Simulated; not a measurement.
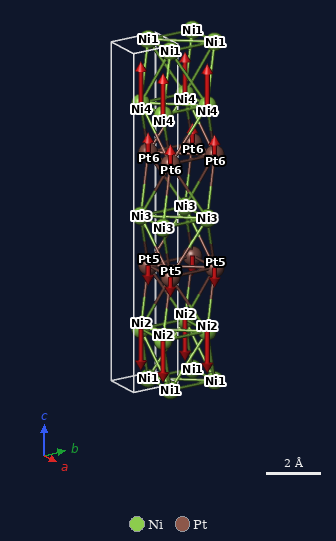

This is a relaxation of solid Ni₂Pt (a generated structure, set up in P-6m2) (coarse preliminary run). The starting structure is drawn; red arrows show the displacements (the part carried along by the change of the cell is left out), 10 times their true length.

The picture is a ball-and-stick view of the cell of the calculation, repeated 2 × 2 × 1 with one cell outlined, seen slightly off an axis.

The calculation used DFT PBE, scalar-relativistic, plane waves, PAW. Set-up: plane-wave cutoff 420 eV; k-point mesh 6 × 6 × 2; occupations gaussian; smearing width 0.1 eV; collinear spin; cell and atoms relaxed; force threshold 0.04 eV/Å; at most 70 steps.

**Describe the change and its energy.**

The largest moves relative to the cell, 0.16 Å, are those of Ni2 and Ni4. Ni4 goes along +c. Largest moves by element: Ni 0.16 Å, Pt 0.08 Å. The volume changes by +6.6 %, with a = b 2.541 → 2.667 Å (+5.0 %), c 12.949 → 12.531 Å (−3.2 %). Near-neighbour distances that change, for instance: Ni1–Ni2 2.610 → 2.466 Å, Pt5–Pt5 2.541 → 2.667 Å, Ni1–Ni1 2.541 → 2.667 Å, Ni2–Pt5 2.610 → 2.662 Å. The space group stays P-6m2 (No. 187). The energy falls by 127 meV per atom in 4 accepted moves (5 points after the start). The largest force component goes from 1.1 to 0.0036 eV/Å. The pressure goes from 21.59 to 0.23 GPa. At 1 point the geometry stayed and the basis and grid were re-selected for the new cell (energy shift of 0.4 meV per atom at most each time). The run took 67 s on 4 threads of Arm Neoverse N1, on a shared host, peak memory 0.5 GiB.

Limits of the set-up: the k-point mesh may be coarse for a cell with partly filled bands.
